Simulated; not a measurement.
## Single-point calculation of WS2 (part 1 of 2)

- system: WS2 (slab, 6 atoms in the cell)
- method: DFT, HSE06, plane waves, PAW, no spin polarisation (unnamed code)

The geometry comes from this level: r2scan-rvv10. Figures and captions count atoms from 1; the log counts them from 0 in places.

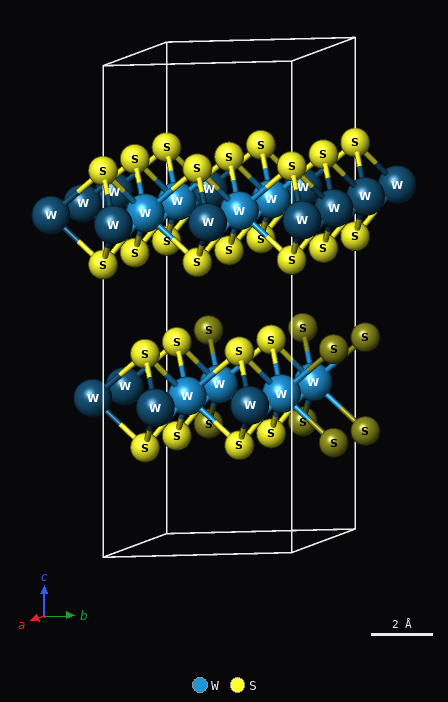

*The input geometry (ball-and-stick view of the 2 × 2 repeat of the cell, with the vacuum cut short, seen slightly off an axis; neighbours outside the cell are drawn fainter).*

### Summary

```csv
quantity,value
outcome,converged
electrons treated,52
free energy,−24386.9058 eV
Fermi energy,−5.723 eV
gap on the k-point mesh,1.91 eV
largest force (length of the vector),0.283 eV/Å
hardware,"4 threads of Arm Neoverse V1, 24 GiB of memory available, shared host"
wall time,2.9 min (CPU time 10 min)
peak memory,4.8 GiB
```

### Notes

Warnings of the run: the exchange loop's threshold is looser than advised for the stress; the SCF threshold is looser than advised for the printed stress; the exchange-correlation potential is rough where the density is thin. Spin–orbit coupling is left out, which matters for W.

### Input
```yaml
crystal:
  lattice:
    - [3.1705402945, 0.0, 0.0]
    - [-1.5852701472, 2.7457684387, 0.0]
    - [0.0, 0.0, 43.9001414432]
  atoms:
    - { symbol: W, position: [0.3333333333, 0.6666666667, 0.2476697909] }
    - { symbol: S, position: [0.6666666667, 0.3333333333, 0.2832463082] }
    - { symbol: S, position: [0.6666666667, 0.3333333333, 0.2120821935] }
    - { symbol: W, position: [0.6666666667, 0.3333333333, 0.3901476353] }
    - { symbol: S, position: [0.0, 0.0, 0.4257287168] }
    - { symbol: S, position: [0.0, 0.0, 0.3545588258] }
  periodic: [true, true, false]
kpoints:
  mp_grid: { grid: [6, 6, 1] }
  band_path:
    path: [[0.0, 0.0, 0.0], [0.5, 0.0, 0.0], [0.3333333333, 0.3333333333, 0.0]]
    npoints: 1
hamiltonian:
  xc: hse06
scf:
  occupations: { method: fixed }
  n_extra_bands: 5
output:
  forces: true
  stress: true
  eigenvalues: true
  write_density: true
  write_potential: true
  elf: true
  volumetric_format: npy
```

Launched with:
```bash
dft run input.yaml --threads 4 --pin off --max-ram 5529MiB --backend cpu --events-out ev --progress --plain --runs-dir out
```

### Log
```
Warning: output.stress: scf.convergence.dr2_threshold = 1e-7 eV (the SCF's general default) is looser than the 6e-10 eV advised for a printed stress (1e-10 eV for each atom of the cell: 6). What an SCF threshold leaves in a stress goes as its square root, and in the free energy as the threshold itself, and one threshold admits the most on a small cell: of the crystals measured, under no hybrid functional and no lock of the moments, on runs that ended without the residual-converged pass, on stresses that held no estimate of that error, the worst erred by over 100 MPa in a component at 1e-7 eV an atom and by under 5 at 1e-10. Set scf.convergence.dr2_threshold to 6e-10 eV or tighter. The threshold is an SCF's pass mark: one that does not reach it within its budget of iterations ends unconverged, or closes short of it on a stop that the run arms, and scf.convergence.dr2_threshold's page says what that costs each kind of run
Warning: output.stress: scf.exx.energy_threshold = 1e-6 eV is looser than the 6e-8 eV advised for a stress under a hybrid functional (1e-8 eV for each atom of the cell: 6). Every SCF of the exchange loop can meet its threshold on dr2 while the loop round them stops early: no threshold on dr2 bounds what that leaves in the stress. Set scf.exx.energy_threshold to 6e-8 eV or tighter. The threshold is the loop's pass mark: a loop that does not reach it within its budget of cycles ends unconverged, and scf.exx.energy_threshold's page has the law
scf.n_extra_bands = 5 over 26 filled bands (N_el = 52.0): the run solves 31 bands
Engine: dft, aarch64-unknown-linux-gnu
Pseudopotentials: kind: paw
Pseudopotential: W, paw, valence charge 14, recommended cutoff 420 eV (normal), W.paw
Pseudopotential: S, paw, valence charge 6, recommended cutoff 420 eV (normal), S.paw
Functional definition: HSE06
  parameter a = 0.25
  parameter omega = 0.11/bohr
  exchange = pbe_x - a*pbe_x_sr(omega) + a*exact_x_sr(omega)
  correlation = pbe_c
davidson cushion auto → on  (no smearing: the cushion is to keep the highest requested band from converging to the state above it; pin scf.eigensolver.cushion to override)
Crystal: 6 atoms, lattice volume = 382.176 Å³
Basis set: ecut = 420 eV, 7431 PW (Γ), exchange–correlation on 48×48×600 points (8 copies of the dense FFT grid, shifted against one another)
Bands: 31, of which v1, the nominal top of the filled ones, is band 26 counted from 1 (25 counted from 0)
Symmetry: 6 space group operations
Space group: P3m1 (ITA 156), of the structure as read, at distance tolerance 7.3e-5 Å
k-points: 7 of 36 (time reversal used)
Non-local potential: W, projectors of the file, l = 0: 3, l = 1: 2, l = 2: 2, l = 3: 1
Non-local potential: S, projectors of the file, l = 0: 2, l = 1: 2, l = 2: 2
PAW form: soft (Blöchl's): semilocal exchange-correlation on the pseudo side does not see the compensation charge
PAW frozen core: W, regenerated for the run's functional, and the local potential with it (the file was generated under x = pbe(κ = 0.804, μ = 0.2195149727645171), c = pbe(β = 0.06672455060314922))
PAW frozen core: S, regenerated for the run's functional, and the local potential with it (the file was generated under x = pbe(κ = 0.804, μ = 0.2195149727645171), c = pbe(β = 0.06672455060314922))
PAW one-centre angular grid: W, 590 points (default); XC on 64 Gauss nodes
PAW one-centre angular grid: S, 110 points (default); XC on 64 Gauss nodes
Initial density: superposition of atomic densities (neutral atoms: chi_scale 0, normalization atom), corrected by the library's trained network
Initial wavefunctions: pseudopotential atomic-orbital guess
Functional: x = pbe(κ = 0.804, μ = 0.2195149727645171), c = pbe(β = 0.06672455060314922), warm-up for x = pbe(κ = 0.804, μ = 0.2195149727645171) + 0.25 (exact − pbe) at short range (hse, ω = 0.20786987370883472 Å⁻¹), c = pbe(β = 0.06672455060314922); HSE06 as pw.x's `hse` composes it (authors' and Libxc's form: `xc: wpbeh`)
SCF iter   1: F=—  HF=-24382.796093 eV  |F-HF|=—  |Δ(HF+E_count)|=         —  Δρ=3.09e-3  dr2=3.23e-2  ethr=1.77e-3  ⟨swp⟩=8.4  Hψ=1140  notcnv=0
preconditioner: auto → none  [insulator: Δε(μ)=1.426 eV  Ē_g=8.314 eV  n_scr=26 (ndim 8)  ℏωp=11.4 eV  f_vac=0.702]
SCF iter   2: F=—  HF=-24382.833609 eV  |F-HF|=—  |Δ(HF+E_count)|=   3.75e-2  Δρ=2.77e-3  dr2=2.90e-1  ethr=6.22e-5  ⟨swp⟩=5.7  Hψ=779  notcnv=0  defer=2
SCF iter   3: F=—  HF=-24382.812182 eV  |F-HF|=—  |Δ(HF+E_count)|=   2.14e-2  Δρ=1.56e-3  dr2=5.60e-2  ethr=6.22e-5  ⟨swp⟩=4.7  Hψ=635  notcnv=0
SCF iter   4: F=—  HF=-24382.810785 eV  |F-HF|=—  |Δ(HF+E_count)|=   1.40e-3  Δρ=8.55e-4  dr2=7.30e-3  ethr=6.22e-5  ⟨swp⟩=3.1  Hψ=525  notcnv=0
iter 5 solved again at ethr=5.13e-7 eV; its pass at ethr=1.40e-5 eV (dr2=2.67e-4 eV) is discarded
SCF iter   5: F=—  HF=-24382.810450 eV  |F-HF|=—  |Δ(HF+E_count)|=   3.36e-4  Δρ=3.55e-4  dr2=2.26e-4  ethr=5.13e-7  ⟨swp⟩=4.4  Hψ=1145  notcnv=0
eigensolver tolerance schedule: the retry pair's looser diagonalisation over-reported the residual by 0.18 of it (diagonalisation noise at 0.19 of the residual, at the tolerance the schedule requests for it); recorded, not acted on — ethr = c·dr2/N_el stays at c = 1.0e-1
SCF iter   6: F=-24382.810769 eV  HF=-24382.810698 eV  |F-HF|=7.03e-5  |Δ(HF+E_count)|=   2.49e-4  Δρ=1.54e-4  dr2=2.86e-5  ethr=4.34e-7  ⟨swp⟩=3.0  Hψ=570  notcnv=0
SCF 1 stopped early in 6 iterations: F = -24382.810769 eV  dr2 = 2.86e-5
  greatest PAW one-centre occupation: 0.999 electrons in one spin orbital (limit 2), on the W atom at site 0 (counted from 0), in its partial waves of l = 0
Initial density: handed on by an earlier stage of this run
Initial wavefunctions: those handed on with the density
Functional: x = pbe(κ = 0.804, μ = 0.2195149727645171) + 0.25 (exact − pbe) at short range (hse, ω = 0.20786987370883472 Å⁻¹), c = pbe(β = 0.06672455060314922); HSE06 as pw.x's `hse` composes it (authors' and Libxc's form: `xc: wpbeh`)
Exchange kernel: α = 0.2500, screened, ω = 0.2079 Å⁻¹, Wigner–Seitz truncation, v(0) = 1044.3951 eV·Å³, q-mesh 6×6×1, nearest image of the exchange supercell L = 19.02 Å, pair-density grid 15×15×192, without the augmentation charges, whose exchange is taken in its separable form by FFT convolution over the k-point mesh (sized by the pseudopotential files, 20×20×300 at the most), smooth part of the exact exchange by density-matrix convolution
Frozen-core exchange: fock
SCF iter   1: F=—  HF=-24386.915534 eV  |F-HF|=—  |Δ(HF+E_count)|=         —  Δρ=3.56e-3  dr2=8.07e-2  ethr=5.51e-7  ⟨swp⟩=8.1  Hψ=1317  notcnv=0
preconditioner: auto → none  [insulator: Δε(μ)=1.947 eV  Ē_g=9.729 eV  n_scr=26 (ndim 8)  ℏωp=11.4 eV  f_vac=0.703]
SCF iter   2: F=—  HF=-24386.910432 eV  |F-HF|=—  |Δ(HF+E_count)|=   5.10e-3  Δρ=2.62e-3  dr2=9.98e-2  ethr=5.51e-7  ⟨swp⟩=7.3  Hψ=1126  notcnv=0
SCF iter   3: F=—  HF=-24386.892815 eV  |F-HF|=—  |Δ(HF+E_count)|=   1.76e-2  Δρ=8.81e-4  dr2=5.62e-3  ethr=5.51e-7  ⟨swp⟩=5.9  Hψ=932  notcnv=0
SCF iter   4: F=—  HF=-24386.905946 eV  |F-HF|=—  |Δ(HF+E_count)|=   1.31e-2  Δρ=7.08e-4  dr2=2.42e-3  ethr=5.51e-7  ⟨swp⟩=4.6  Hψ=816  notcnv=0
SCF iter   5: F=—  HF=-24386.905374 eV  |F-HF|=—  |Δ(HF+E_count)|=   5.73e-4  Δρ=2.62e-4  dr2=2.65e-4  ethr=5.51e-7  ⟨swp⟩=4.1  Hψ=732  notcnv=0
SCF iter   6: F=—  HF=-24386.905457 eV  |F-HF|=—  |Δ(HF+E_count)|=   8.31e-5  Δρ=1.78e-4  dr2=9.75e-4  ethr=4.03e-7  ⟨swp⟩=4.0  Hψ=617  notcnv=0  defer=1  recentre
SCF iter   7: F=—  HF=-24386.905337 eV  |F-HF|=—  |Δ(HF+E_count)|=   1.20e-4  Δρ=5.06e-5  dr2=1.21e-4  ethr=4.03e-7  ⟨swp⟩=3.9  Hψ=584  notcnv=0  defer=1
SCF iter   8: F=—  HF=-24386.905885 eV  |F-HF|=—  |Δ(HF+E_count)|=   5.48e-4  Δρ=9.77e-5  dr2=1.74e-4  ethr=1.38e-7  ⟨swp⟩=4.1  Hψ=708  notcnv=0
SCF iter   9: F=—  HF=-24386.905862 eV  |F-HF|=—  |Δ(HF+E_count)|=   2.22e-5  Δρ=3.64e-5  dr2=1.86e-5  ethr=1.38e-7  ⟨swp⟩=3.0  Hψ=528  notcnv=0
SCF iter  10: F=—  HF=-24386.905863 eV  |F-HF|=—  |Δ(HF+E_count)|=   8.85e-7  Δρ=2.25e-5  dr2=2.20e-5  ethr=3.29e-8  ⟨swp⟩=4.0  Hψ=590  notcnv=0
SCF iter  11: F=-24386.905858 eV  HF=-24386.905862 eV  |F-HF|=3.76e-6  |Δ(HF+E_count)|=   1.74e-6  Δρ=9.77e-6  dr2=5.38e-6  ethr=3.29e-8  ⟨swp⟩=2.3  Hψ=485  notcnv=0
SCF 2 stopped early in 11 iterations: F = -24386.905858 eV  dr2 = 5.38e-6
  Residual-converged pass: ⟨swp⟩=6.7  Hψ=878  notcnv=0  max |occ|·‖R‖ = 6.1e-6 eV (tolerance 6.7e-6 eV)  dr2=4.96e-6  dr2_onsite=9.92e-9  max |Δocc| = 0.0e0
  greatest PAW one-centre occupation: 0.999 electrons in one spin orbital (limit 2), on the W atom at site 3 (counted from 0), in its partial waves of l = 0
hybrid outer 1: dexx = +1.706e-2 eV, tail = 3.30e-5 eV
Exchange kernel: α = 0.2500, screened, ω = 0.2079 Å⁻¹, Wigner–Seitz truncation, v(0) = 1044.3951 eV·Å³, q-mesh 6×6×1, nearest image of the exchange supercell L = 19.02 Å, pair-density grid 15×15×192, without the augmentation charges, whose exchange is taken in its separable form by FFT convolution over the k-point mesh (sized by the pseudopotential files, 20×20×300 at the most), smooth part of the exact exchange by density-matrix convolution
Frozen-core exchange: fock
SCF iter   1: F=—  HF=-24386.905829 eV  |F-HF|=—  |Δ(HF+E_count)|=         —  Δρ=3.03e-5  dr2=5.56e-6  ethr=3.17e-7  ⟨swp⟩=3.3  Hψ=505  notcnv=0
preconditioner: auto → none  [insulator: Δε(μ)=1.911 eV  Ē_g=9.669 eV  n_scr=26 (ndim 8)  ℏωp=11.4 eV  f_vac=0.703]
SCF iter   2: F=—  HF=-24386.905828 eV  |F-HF|=—  |Δ(HF+E_count)|=   1.16e-6  Δρ=1.23e-5  dr2=7.52e-7  ethr=9.92e-9  ⟨swp⟩=3.9  Hψ=565  notcnv=0
SCF iter   3: F=—  HF=-24386.905831 eV  |F-HF|=—  |Δ(HF+E_count)|=   2.95e-6  Δρ=5.97e-6  dr2=4.47e-7  ethr=7.73e-10  ⟨swp⟩=6.0  Hψ=693  notcnv=0
SCF iter   4: F=—  HF=-24386.905831 eV  |F-HF|=—  |Δ(HF+E_count)|=   5.17e-8  Δρ=7.71e-7  dr2=5.10e-8  ethr=7.73e-10  ⟨swp⟩=3.0  Hψ=519  notcnv=0
SCF iter   5: F=—  HF=-24386.905831 eV  |F-HF|=—  |Δ(HF+E_count)|=   3.07e-7  Δρ=1.82e-6  dr2=1.91e-8  ethr=6.06e-12  ⟨swp⟩=8.0  Hψ=917  notcnv=0  defer=4
SCF iter   6: F=—  HF=-24386.905831 eV  |F-HF|=—  |Δ(HF+E_count)|=   1.19e-9  Δρ=8.20e-7  dr2=1.47e-8  ethr=6.06e-12  ⟨swp⟩=4.1  Hψ=705  notcnv=0
SCF iter   7: F=—  HF=-24386.905831 eV  |F-HF|=—  |Δ(HF+E_count)|=   2.31e-9  Δρ=2.53e-7  dr2=1.05e-8  ethr=6.06e-12  ⟨swp⟩=4.0  Hψ=613  notcnv=0  defer=1
SCF iter   8: F=—  HF=-24386.905831 eV  |F-HF|=—  |Δ(HF+E_count)|=   3.90e-8  Δρ=6.40e-7  dr2=2.21e-9  ethr=2.12e-12 (applied; sched 1.83e-12)  ⟨swp⟩=5.9  Hψ=740  notcnv=0  defer=20
SCF iter   9: F=-24386.905831 eV  HF=-24386.905831 eV  |F-HF|=1.20e-10  |Δ(HF+E_count)|=   4.97e-9  Δρ=2.59e-7  dr2=3.73e-10  ethr=1.83e-12  ⟨swp⟩=4.9  Hψ=598  notcnv=0  defer=21
SCF 3 converged in 9 iterations: F = -24386.905831 eV  dr2 = 3.73e-10
  Residual-converged pass: ⟨swp⟩=4.1  Hψ=647  notcnv=0  max |occ|·‖R‖ = 5.3e-7 eV (tolerance 5.7e-7 eV)  dr2=3.70e-10  dr2_onsite=5.80e-12  max |Δocc| = 0.0e0
  greatest PAW one-centre occupation: 0.998 electrons in one spin orbital (limit 2), on the W atom at site 3 (counted from 0), in its partial waves of l = 0
```

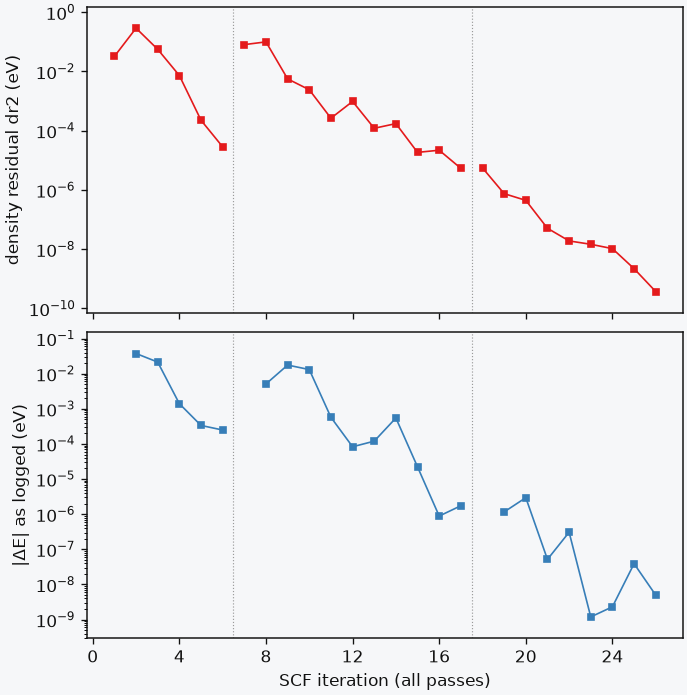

*Convergence of the self-consistent field: density residual dr2 and size of the energy change against the SCF iteration. The run starts with a semilocal functional; after that each stretch between dotted lines is one SCF of the hybrid functional between two exact rebuilds of the exchange operator by the outer loop. Early passes are stopped at a loose threshold.*

The passes take 6, 11 and 9 iterations.
